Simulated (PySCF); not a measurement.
**C4H13GeN: density, localisation and related maps**

```xyz
19

C     2.3581    0.6883    0.8263
Ge    1.7537   -0.5514   -0.5727
C    -0.1168   -0.1213   -1.0903
N    -0.9055    0.2089    0.0801
C    -1.1722   -0.9681    0.8758
C    -2.1372    0.8833   -0.2762
H     2.4392    1.6950    0.4256
H     3.3249    0.4025    1.2300
H     1.6338    0.7083    1.6355
H     2.6370   -0.4603   -1.7930
H     1.9074   -1.9842   -0.1200
H    -0.5784   -0.9255   -1.6865
H    -0.0748    0.7630   -1.7310
H    -1.7373   -0.6831    1.7628
H    -1.7429   -1.7311    0.3225
H    -0.2255   -1.4078    1.1919
H    -2.7974    0.2614   -0.9019
H    -1.9021    1.7973   -0.8201
H    -2.6737    1.1519    0.6336
```

Geometry: GFN2-xTB.

These are results of CAM-B3LYP/def2-SVPD, SCF density, gas phase in PySCF, not measurements.

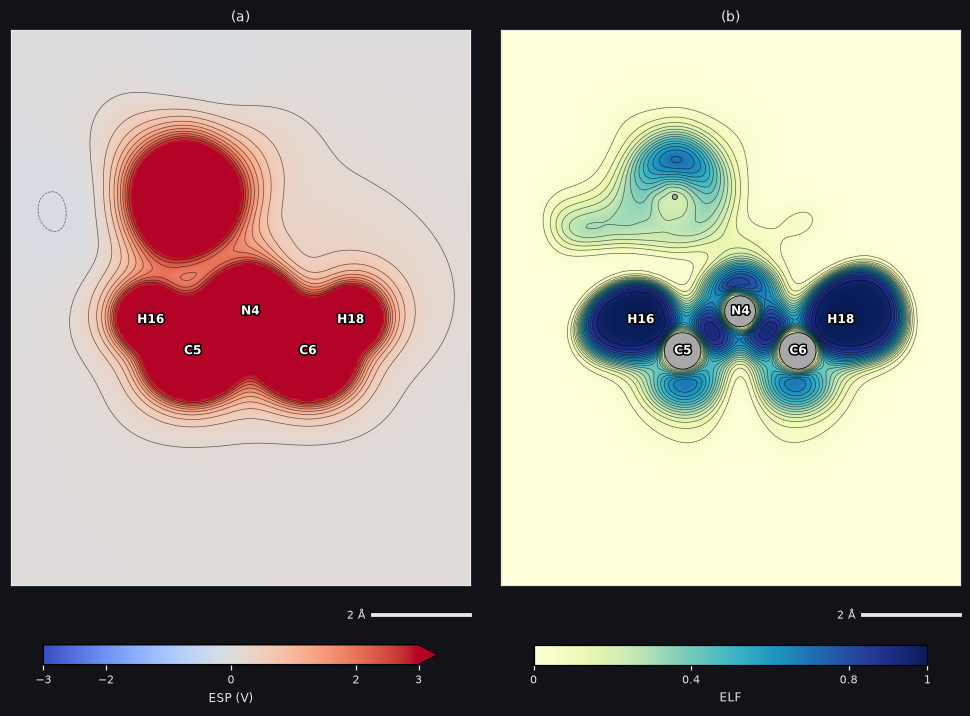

Figure 1. (a) molecular electrostatic potential; (b) ELF on the plane of atoms C5, N4 and C6. Grey discs cover the atomic cores in the ELF map.

Q: What does the map show?

A: The section cuts through N, C and H sites.
C–N (1.45 Å): the ELF peaks at about 0.95 between the atoms: a covalent bond.
C–H (1.09 Å): the ELF climbs to about 1 towards the hydrogen, as it does in any bond to H (an ordinary covalent bond to hydrogen).
The potential has no marked negative region in this plane.

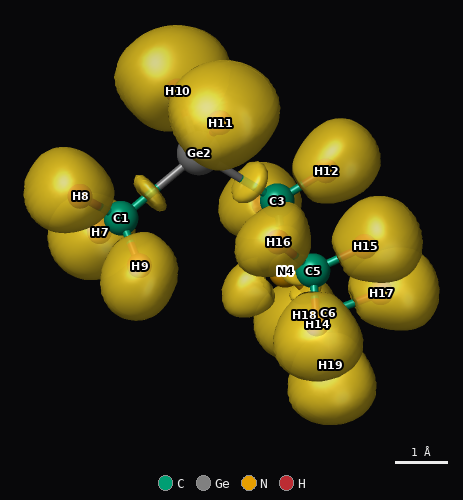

Figure 2. Isosurface of the ELF at 0.85 (yellow), seen at an oblique angle. Only the valence region is drawn (cores and ρ < 0.01 e/Å³ removed).

Q: Where are the electrons localised?

A: The surface consists of three regions between bonded C–N atoms (shared pairs), 13 regions around hydrogen nuclei, two lobes of the valence shell of C pointing towards Ge (polar bonds) and one lobe on N, pointing away from the bonds (lone pairs). Along the contacts the grid gives the following. C–Ge (1.96 Å): the ELF peaks at about 0.95 in the valence shell of C, 0.7 Å from its nucleus, and is about 0.70 at the midpoint.

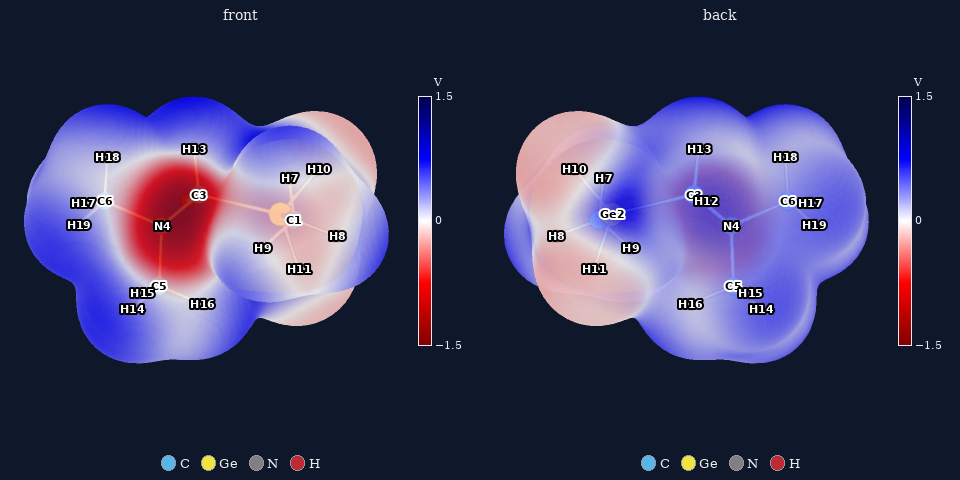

Figure 3. The electrostatic potential painted on the density surface at 0.002 e/bohr³, seen from the front and from behind; red is negative and blue positive.

Q: Describe the electrostatic potential map.

A: The most negative region (about −1.3 V, or −30 kcal/mol for a unit charge) lies over N4, the most positive (about +0.8 V, or +18 kcal/mol for a unit charge) over Ge2 and H13. N4 is a likely acceptor of a hydrogen bond.

Q: What dipole moment does the calculation give?

A: Its dipole moment is 0.90 D.

Timing: the TDDFT CAM-B3LYP/def2-SVPD run behind this (19 atoms in its input) took 3.3 min (wall time) on one thread of AMD EPYC, with a peak memory of 1.1 GiB. The host was shared, so the time is rough.
